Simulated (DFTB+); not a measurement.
# DFTB1 run of C3H6S2 (SMILES CSC1CS1)

Aim: the energy change on altering one bond length of C3H6S2 at DFTB1, from 2 runs. 

The results are computed with DFTB+ 25.1.

9 further runs of the same task are left out: 9 set aside as unsound or not needed.

## 1. The system as given

C3H6S2: 11 atoms, total charge 0, spin state singlet. As SMILES, `CSC1CS1`. The coordinates come from a GFN2-xTB relaxation. This is one conformer, not always the lowest.

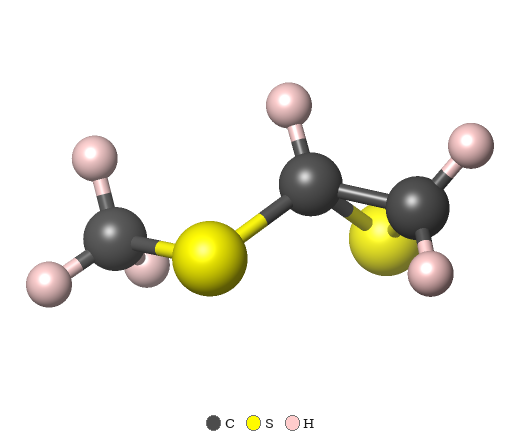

The structure, seen from a chosen angle (carbon dark grey, sulfur yellow, hydrogen pink).

## 2. Energy and gradient at DFTB1

Input file mol.xyz:

```xyz
11

C     -1.601550     0.904400     0.865050
S     -0.697770    -0.668560     0.856070
C      0.712810    -0.139050    -0.108120
C      1.478280    -1.147690    -0.869920
S      0.553820    -0.005490    -1.909430
H     -1.022210     1.655350     1.395250
H     -1.782530     1.207920    -0.162760
H     -2.540660     0.724080     1.376880
H      1.239690     0.692500     0.344770
H      2.555940    -1.060250    -0.918570
H      1.104160    -2.163200    -0.869230
```

Input file dftb_in.hsd:

```
Geometry = xyzFormat {
  <<< "mol.xyz"
}

Hamiltonian = DFTB {
  SCC = No
  SlaterKosterFiles = Type2FileNames {
    Prefix = "slakos/"
    Separator = ""
    Suffix = ".spl"
    LowerCaseTypeName = Yes
  }
  MaxAngularMomentum {
    C = "p"
    S = "d"
    H = "s"
  }
  Filling = Fermi {
    Temperature [K] = 300
  }
}

Analysis {
  PrintForces = Yes
}

Options {
  WriteResultsTag = Yes
}

InputVersion = 25.1
```

Command:

```sh
$ dftb+ > dftb.out
```

What it wrote:

```text
|  DFTB+ development version (commit: a23bfb2)

Reading input file 'dftb_in.hsd'
Parser version: 14

--------------------------------------------------------------------------------
Reading SK-files:
./slakos/cc.spl
./slakos/cs.spl
./slakos/ch.spl
./slakos/ss.spl
./slakos/sh.spl
./slakos/hh.spl
Done.

Processed input in HSD format written to 'dftb_pin.hsd'

Starting initialization...
--------------------------------------------------------------------------------
OpenMP threads:              1
Chosen random seed:          1651012481
Current stacksize:           unlimited
Mode:                        Static calculation
Self consistent charges:     No
Spin polarisation:           No
Nr. of up electrons:            15.000000
Nr. of down electrons:          15.000000
Periodic boundaries:         No
Electronic solver:           Relatively robust
Electronic temperature:              0.950045E-03 H      0.258520E-01 eV
Included shells:             C:  s, p
                             S:  s, p, d
                             H:  s
Extra options:
                             Mulliken analysis
                             Force calculation
Force type                   original

--------------------------------------------------------------------------------

***  Geometry step: 0

Total Energy:                      -12.2543093910 H         -333.4567 eV
Extrapolated to 0K:                -12.2543093910 H         -333.4567 eV
Total Mermin free energy:          -12.2543093910 H         -333.4567 eV
Force related energy:              -12.2543093910 H         -333.4567 eV

--------------------------------------------------------------------------------
--------------------------------------------------------------------------------
--------------------------------------------------------------------------------
Missing                                +       0.00 (100.0%)       0.00 (100.0%)
Total                                  =       0.00 (100.0%)       0.00 (100.0%)
--------------------------------------------------------------------------------
```

detailed.out:

```text
Fermi distribution function

 Total charge:    -0.00000000

 Atomic gross charges (e)
 Atom           Charge
    1      -0.16208184
    2      -0.22905244
    3       0.15681934
    4      -0.01618165
    5      -0.37747515
    6       0.09957754
    7       0.10024267
    8       0.09987413
    9       0.11088051
   10       0.11032225
   11       0.10707462

Nr. of electrons (up):     30.00000000
Atom populations (up)
 Atom       Population
    1       4.16208184
    2       6.22905244
    3       3.84318066
    4       4.01618165
    5       6.37747515
    6       0.90042246
    7       0.89975733
    8       0.90012587
    9       0.88911949
   10       0.88967775
   11       0.89292538

l-shell populations (up)
 Atom Sh.   l       Population
    1   1   0       1.29021162
    1   2   1       2.87187022
    2   1   0       1.80950710
    2   2   1       4.29868168
    2   3   2       0.12086367
    3   1   0       1.23484388
    3   2   1       2.60833678
    4   1   0       1.25575204
    4   2   1       2.76042961
    5   1   0       1.84733686
    5   2   1       4.45699830
    5   3   2       0.07313999
    6   1   0       0.90042246
    7   1   0       0.89975733
    8   1   0       0.90012587
    9   1   0       0.88911949
   10   1   0       0.88967775
   11   1   0       0.89292538

Orbital populations (up)
 Atom Sh.   l   m       Population  Label
    1   1   0   0       1.29021162  s
    1   2   1  -1       0.89816161  p_y
    1   2   1   0       0.99901642  p_z
    1   2   1   1       0.97469220  p_x
    2   1   0   0       1.80950710  s
    2   2   1  -1       1.33767888  p_y
    2   2   1   0       1.69646950  p_z
    2   2   1   1       1.26453330  p_x
    2   3   2  -2       0.01969110  d_xy
    2   3   2  -1       0.02941097  d_yz
    2   3   2   0       0.02748851  d_z2
    2   3   2   1       0.01256159  d_xz
    2   3   2   2       0.03171149  d_x2-y2
    3   1   0   0       1.23484388  s
    3   2   1  -1       0.95785461  p_y
    3   2   1   0       0.74893002  p_z
    3   2   1   1       0.90155216  p_x
    4   1   0   0       1.25575204  s
    4   2   1  -1       0.89276047  p_y
    4   2   1   0       0.94517163  p_z
    4   2   1   1       0.92249751  p_x
    5   1   0   0       1.84733686  s
    5   2   1  -1       1.57769307  p_y
    5   2   1   0       1.17161679  p_z
    5   2   1   1       1.70768843  p_x
    5   3   2  -2       0.00808481  d_xy
    5   3   2  -1       0.01762694  d_yz
    5   3   2   0       0.00374493  d_z2
    5   3   2   1       0.02275048  d_xz
    5   3   2   2       0.02093283  d_x2-y2
    6   1   0   0       0.90042246  s
    7   1   0   0       0.89975733  s
    8   1   0   0       0.90012587  s
    9   1   0   0       0.88911949  s
   10   1   0   0       0.88967775  s
   11   1   0   0       0.89292538  s

Fermi level:                        -0.1660967006 H           -4.5197 eV
Band energy:                       -12.4064959922 H         -337.5979 eV
TS:                                  0.0000000000 H            0.0000 eV
Band free energy (E-TS):           -12.4064959922 H         -337.5979 eV
Extrapolated E(0K):                -12.4064959922 H         -337.5979 eV
Output electrons (q):     30.0000000000

Energy H0:                         -12.4064959922 H         -337.5979 eV
Total Electronic energy:           -12.4064959922 H         -337.5979 eV
Repulsive energy:                    0.1521866012 H            4.1412 eV
Total energy:                      -12.2543093910 H         -333.4567 eV
Extrapolated to 0:                 -12.2543093910 H         -333.4567 eV
Total Mermin free energy:          -12.2543093910 H         -333.4567 eV
Force related energy:              -12.2543093910 H         -333.4567 eV

Non-constrained calculation

Non-SCC calculation

Total Forces
    1      0.000115777655     -0.010104584485      0.003585390603
    2     -0.000722006478     -0.005829485837     -0.002697372691
    3      0.007063185948     -0.011544806635      0.015948582091
    4     -0.000725314650      0.000557781973      0.010092355801
    5     -0.012971473612      0.010581370118     -0.031133548273
    6      0.001133646116      0.007319875280      0.002263153060
    7     -0.002922559009      0.005423533317     -0.005159570207
    8     -0.007073953440      0.003979004324      0.002542784119
    9      0.008485007143      0.008567684501      0.003695688230
   10      0.009197685325      0.000750569641      0.000786965554
   11     -0.001579994999     -0.009700942198      0.000075571713

Maximal derivative component:        0.311335E-01 au

Dipole moment:    0.57004958    0.17350719    0.91754105 au
Dipole moment:    1.44892162    0.44101133    2.33215690 Debye
```

Wall time 0.06 s (1 thread of Intel Xeon Platinum 8488C (Sapphire Rapids), shared host).

## 3. The distorted shape at the same level

Input file geo.xyz:

```xyz
11

C     -1.872693     1.376304     0.867744
S     -0.697770    -0.668560     0.856070
C      0.712810    -0.139050    -0.108120
C      1.478280    -1.147690    -0.869920
S      0.553820    -0.005490    -1.909430
H     -1.293353     2.127254     1.397944
H     -2.053673     1.679824    -0.160066
H     -2.811803     1.195984     1.379574
H      1.239690     0.692500     0.344770
H      2.555940    -1.060250    -0.918570
H      1.104160    -2.163200    -0.869230
```

dftb_in.hsd: that of step 2 with these lines changed.

```diff
@@ -1,3 +1,4 @@
+# DFTB1 energy and gradient
 Geometry = xyzFormat {
-  <<< "mol.xyz"
+  <<< "geo.xyz"
 }
```

Command:

```sh
$ dftb+ > run.log
```

What it wrote:

```text
|  DFTB+ development version (commit: a23bfb2)

Reading input file 'dftb_in.hsd'
Parser version: 14

--------------------------------------------------------------------------------
Reading SK-files:
./slakos/cc.spl
./slakos/cs.spl
./slakos/ch.spl
./slakos/ss.spl
./slakos/sh.spl
./slakos/hh.spl
Done.

Processed input in HSD format written to 'dftb_pin.hsd'

Starting initialization...
--------------------------------------------------------------------------------
OpenMP threads:              1
Chosen random seed:          1651012550
Current stacksize:           unlimited
Mode:                        Static calculation
Self consistent charges:     No
Spin polarisation:           No
Nr. of up electrons:            15.000000
Nr. of down electrons:          15.000000
Periodic boundaries:         No
Electronic solver:           Relatively robust
Electronic temperature:              0.950045E-03 H      0.258520E-01 eV
Included shells:             C:  s, p
                             S:  s, p, d
                             H:  s
Extra options:
                             Mulliken analysis
                             Force calculation
Force type                   original

--------------------------------------------------------------------------------

***  Geometry step: 0

Total Energy:                      -12.2100849327 H         -332.2533 eV
Extrapolated to 0K:                -12.2100849327 H         -332.2533 eV
Total Mermin free energy:          -12.2100849327 H         -332.2533 eV
Force related energy:              -12.2100849327 H         -332.2533 eV

--------------------------------------------------------------------------------
--------------------------------------------------------------------------------
--------------------------------------------------------------------------------
Missing                                +       0.00 (100.0%)       0.00 (100.0%)
Total                                  =       0.00 (100.0%)       0.00 (100.0%)
--------------------------------------------------------------------------------
```

detailed.out:

```text
Fermi distribution function

 Total charge:    -0.00000000

 Atomic gross charges (e)
 Atom           Charge
    1      -0.14380843
    2      -0.33816675
    3       0.17918331
    4      -0.00158338
    5      -0.36850422
    6       0.11495701
    7       0.11476288
    8       0.11104171
    9       0.11213910
   10       0.11279464
   11       0.10718410

Nr. of electrons (up):     30.00000000
Atom populations (up)
 Atom       Population
    1       4.14380843
    2       6.33816675
    3       3.82081669
    4       4.00158338
    5       6.36850422
    6       0.88504299
    7       0.88523712
    8       0.88895829
    9       0.88786090
   10       0.88720536
   11       0.89281590

l-shell populations (up)
 Atom Sh.   l       Population
    1   1   0       1.35874296
    1   2   1       2.78506547
    2   1   0       1.88462252
    2   2   1       4.34388958
    2   3   2       0.10965465
    3   1   0       1.23103517
    3   2   1       2.58978152
    4   1   0       1.25495672
    4   2   1       2.74662665
    5   1   0       1.84743617
    5   2   1       4.45030072
    5   3   2       0.07076733
    6   1   0       0.88504299
    7   1   0       0.88523712
    8   1   0       0.88895829
    9   1   0       0.88786090
   10   1   0       0.88720536
   11   1   0       0.89281590

Orbital populations (up)
 Atom Sh.   l   m       Population  Label
    1   1   0   0       1.35874296  s
    1   2   1  -1       0.82283175  p_y
    1   2   1   0       1.01184545  p_z
    1   2   1   1       0.95038827  p_x
    2   1   0   0       1.88462252  s
    2   2   1  -1       1.31162745  p_y
    2   2   1   0       1.71146408  p_z
    2   2   1   1       1.32079804  p_x
    2   3   2  -2       0.03474576  d_xy
    2   3   2  -1       0.01808453  d_yz
    2   3   2   0       0.03410502  d_z2
    2   3   2   1       0.00316888  d_xz
    2   3   2   2       0.01955046  d_x2-y2
    3   1   0   0       1.23103517  s
    3   2   1  -1       0.95587818  p_y
    3   2   1   0       0.74678711  p_z
    3   2   1   1       0.88711623  p_x
    4   1   0   0       1.25495672  s
    4   2   1  -1       0.89153844  p_y
    4   2   1   0       0.93558737  p_z
    4   2   1   1       0.91950084  p_x
    5   1   0   0       1.84743617  s
    5   2   1  -1       1.57744032  p_y
    5   2   1   0       1.16632697  p_z
    5   2   1   1       1.70653342  p_x
    5   3   2  -2       0.00689377  d_xy
    5   3   2  -1       0.01696701  d_yz
    5   3   2   0       0.00297483  d_z2
    5   3   2   1       0.02282783  d_xz
    5   3   2   2       0.02110389  d_x2-y2
    6   1   0   0       0.88504299  s
    7   1   0   0       0.88523712  s
    8   1   0   0       0.88895829  s
    9   1   0   0       0.88786090  s
   10   1   0   0       0.88720536  s
   11   1   0   0       0.89281590  s

Fermi level:                        -0.1945957905 H           -5.2952 eV
Band energy:                       -12.3417904426 H         -335.8372 eV
TS:                                  0.0000000000 H            0.0000 eV
Band free energy (E-TS):           -12.3417904426 H         -335.8372 eV
Extrapolated E(0K):                -12.3417904426 H         -335.8372 eV
Output electrons (q):     30.0000000000

Energy H0:                         -12.3417904426 H         -335.8372 eV
Total Electronic energy:           -12.3417904426 H         -335.8372 eV
Repulsive energy:                    0.1317055099 H            3.5839 eV
Total energy:                      -12.2100849327 H         -332.2533 eV
Extrapolated to 0:                 -12.2100849327 H         -332.2533 eV
Total Mermin free energy:          -12.2100849327 H         -332.2533 eV
Force related energy:              -12.2100849327 H         -332.2533 eV

Non-constrained calculation

Non-SCC calculation

Total Forces
    1      0.021740266617     -0.042077391152      0.000817614788
    2     -0.034392557521      0.055557838987     -0.002607708561
    3      0.000687603006     -0.005580134359      0.019291170297
    4     -0.002280266505     -0.001357279140      0.008450295405
    5     -0.012076802816      0.009849352255     -0.030963531259
    6      0.008710955964     -0.003019661400      0.002796838205
    7      0.003921560750     -0.005499394726     -0.006456344947
    8     -0.002840162085     -0.007233055824      0.003391346565
    9      0.008932921711      0.008003687518      0.003797996024
   10      0.009110930577      0.001107942931      0.001526477245
   11     -0.001514449699     -0.009751905092     -0.000044153762

Maximal derivative component:        0.555578E-01 au

Dipole moment:    0.52088260    0.57337878    0.77244950 au
Dipole moment:    1.32395162    1.45738361    1.96337094 Debye
```

It took 0.06 s on 1 thread of Intel Xeon Platinum 8488C (Sapphire Rapids), shared host.

## 4. Summary of results

At DFTB1:

| quantity | value |
| --- | --- |
| first shape: total energy | -12.25431 Eh |
| first shape: dipole moment | 2.78 D |
| first shape: HOMO energy | -6.38 eV |
| first shape: LUMO energy | -2.66 eV |
| first shape: HOMO–LUMO gap | 3.73 eV |
| first shape: largest force on an atom | 1.818 eV/Å |
| distorted shape: total energy | -12.21008 Eh |
| distorted shape: dipole moment | 2.78 D |
| distorted shape: HOMO energy | -6.53 eV |
| distorted shape: LUMO energy | -4.06 eV |
| distorted shape: HOMO–LUMO gap | 2.46 eV |
| distorted shape: largest force on an atom | 3.363 eV/Å |
| energy change with the C1–S2 bond stretched from 1.814 to 2.358 Å | 1.203 eV |

**Reading.** With the C1–S2 bond stretched from 1.814 to 2.358 Å the energy rises by 1.20 eV (116 kJ/mol). The first shape isn't relaxed at this level, so the change isn't measured from a minimum. The largest force (first shape) is 1.82 eV/Å: the shape isn't a stationary point for this species at this level. The dipole (first shape) comes from point charges on the atoms alone, without atomic dipoles, so it is partial. The dipole (distorted shape) comes from point charges on the atoms alone, without atomic dipoles, so it is partial. Mulliken charges (distorted shape) run from -0.37 on S5 to +0.18 on C3.
